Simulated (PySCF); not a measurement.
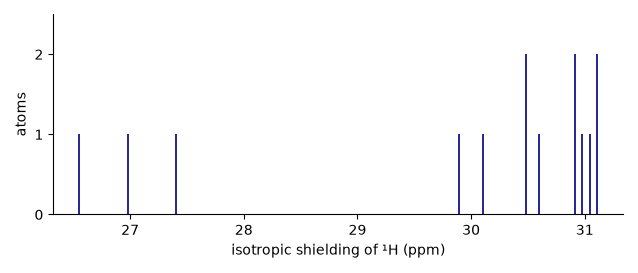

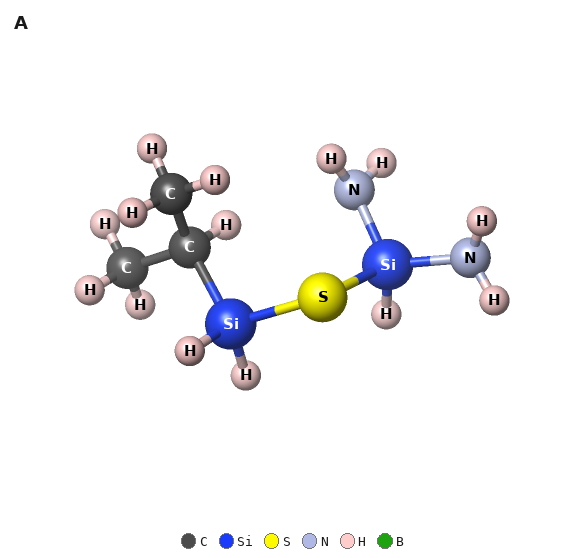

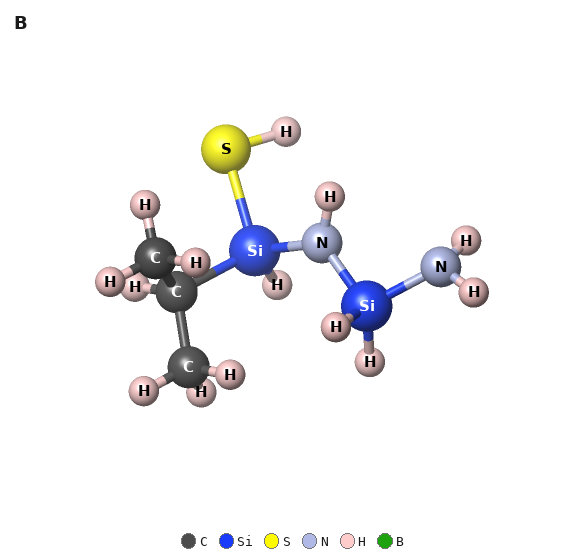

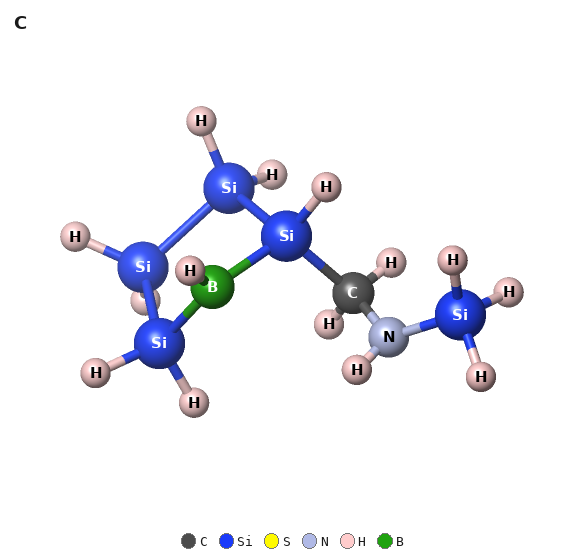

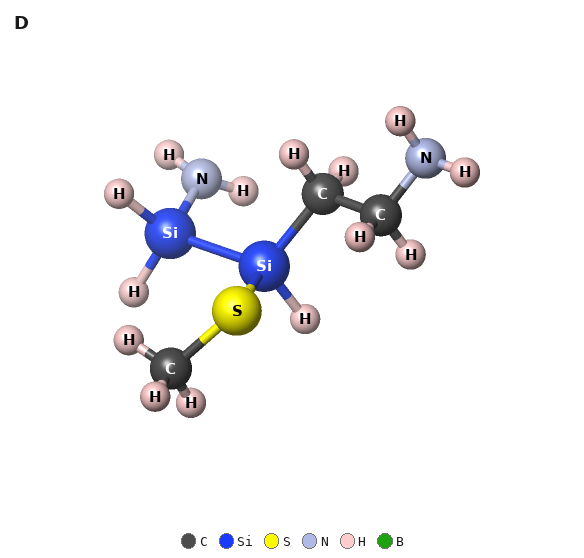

The sticks are computed shieldings of one of the molecules, for one fixed geometry (GFN2-xTB) with near-equal lines merged to their mean. Low shielding means a high chemical shift. Method: GIAO PBE0/pcSseg-1 NMR shielding, non-relativistic, gas phase (PySCF 2.14.0).

**Which molecule gives this pattern?**

A, `CC(C)[SiH2]S[SiH](N)N`. Its 14 H atoms give lines at 26.55, 26.98, 27.41, 29.89, 30.10, 30.48 (2 atoms), 30.60, 30.91 (2 atoms), 30.98, 31.04, 31.11 (2 atoms) ppm.

The geometry is semi-empirical. Around B, Si such bond lengths and angles can be off by a tenth of an ångström or more and by several degrees, and values that hang on the shape move with them.

Cost: 4 timed runs behind this (PBE0/pcSseg-1 NMR shielding; inputs of 22 atoms) needed 2.1 to 3.3 min of wall time each, on one thread of Intel Xeon at 2.5 GHz. The hosts were shared, so the times are rough.
